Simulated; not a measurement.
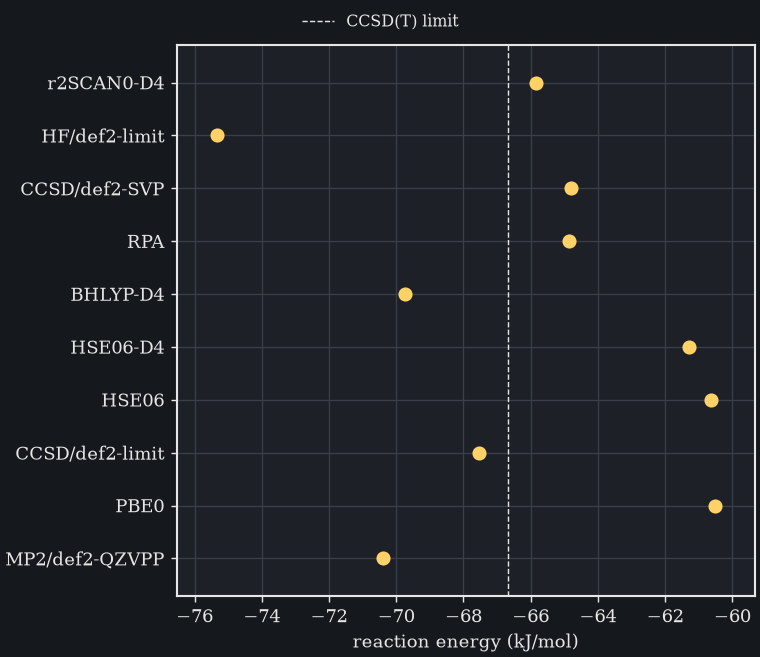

Electronic reaction energy of SnSiH₅Cl (Cl[SiH2][SnH3]) + C₄H₁₀S (CSC(C)C) → C₃H₉ClSi (CC(C)[SiH2]Cl) + CH₆SSn (C[S][SnH3]) (SMILES in brackets) at several levels (functionals in def2-TZVPP unless a basis is named), isolated molecules at PBE0-D4 triple-zeta geometries, minima by their frequencies, no zero-point or thermal terms. The line is frozen-core CCSD(T) at the basis limit (MP2 extrapolated from triple and quadruple zeta, plus CCSD(T) less MP2 in a smaller set). RPA holds a correlation term that converges slowly with the basis, so part of the distance to the limit is basis error. No dispersion term is added to HSE06 and PBE0. The distance of CCSD/def2-SVP and MP2/def2-QZVPP to the limit includes basis error. Core potentials past Kr.

**What do zero-point energy and temperature add?**

Zero-point change 0.2 kJ/mol; at 298.15 K and 1 bar the CCSD(T) limit plus thermal terms gives an enthalpy of reaction of −66.6 and a free energy of −65.9 kJ/mol (harmonic PBE0-D4 modes, ideal gas).

**Give the values.**

| level | kJ/mol | less CCSD(T) limit |
| --- | --- | --- |
| r2SCAN0-D4 | −65.9 | 0.8 |
| HF/def2-limit | −75.3 | −8.7 |
| CCSD/def2-SVP | −64.8 | 1.9 |
| RPA | −64.9 | 1.8 |
| BHLYP-D4 | −69.7 | −3.0 |
| HSE06-D4 | −61.3 | 5.4 |
| HSE06 | −60.6 | 6.1 |
| CCSD/def2-limit | −67.5 | −0.9 |
| PBE0 | −60.5 | 6.2 |
| MP2/def2-QZVPP | −70.4 | −3.7 |
| CCSD(T) limit | −66.7 | 0.0 |

Note: outer-core shells are correlated without core-valence functions, which makes the correlated values less sure; spin-orbit coupling is left out, and with Sn it can shift these values; one conformer of each flexible molecule.
